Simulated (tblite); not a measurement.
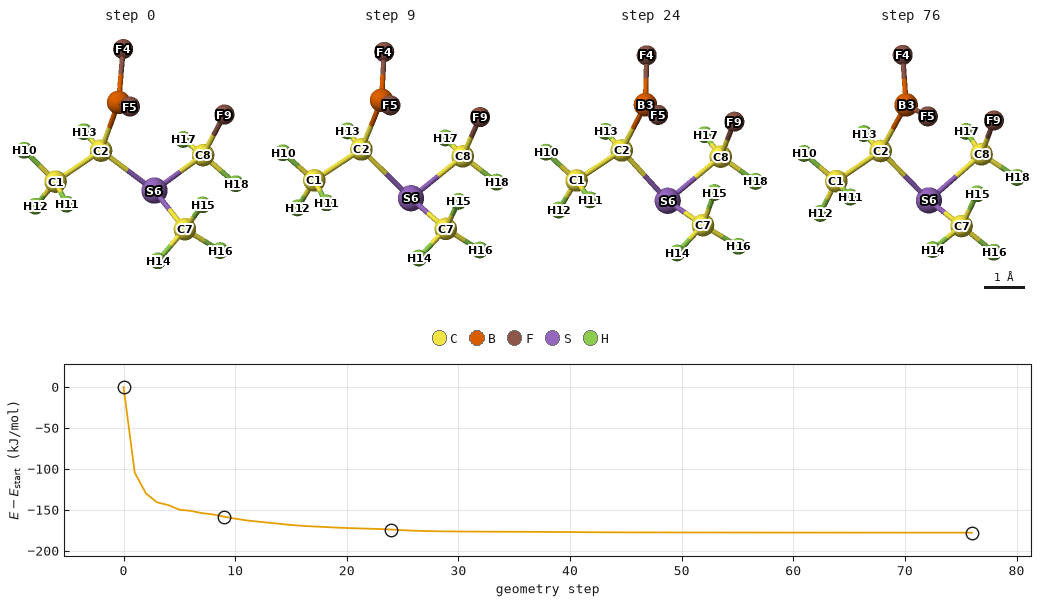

Frames of a relaxation of C$_{4}$H$_{9}$BF$_{3}$S (charge +1), marked on the history of the run. A ball-and-stick model, seen at a tilt.

These are results of GFN2-xTB geometry optimisation, gas phase (tblite), not measurements. 

What happens along the run?

Answer. Over 76 geometry steps the energy falls by 177.8 kJ/mol. The atom that moves furthest after the best rigid fit is F5 (0.64 Å). Largest moves by element: F 0.64 Å, H 0.39 Å, S 0.37 Å, B 0.23 Å, C 0.12 Å. Near-neighbour distances that change, for instance: B3–F4 1.479 → 1.297 Å, B3–F5 1.450 → 1.305 Å, C2–S6 1.754 → 1.848 Å, S6–C8 1.778 → 1.849 Å. Bond angles that change, for instance: C2–S6–C8 113.8° → 99.5°, C7–S6–C8 111.1° → 99.4°, C2–S6–C7 114.8° → 103.9°. Cost: 1.1 s on 1 thread of Intel(R) Xeon(R) Processor @ 2.70GHz, with other jobs on the host. From step 0 to 9: S6 moves most (0.25 Å), energy −158.2 kJ/mol. From step 9 to 24: F5 moves most (0.32 Å), energy −15.7 kJ/mol. From step 24 to 76: F5 moves most (0.29 Å), energy −3.80 kJ/mol.
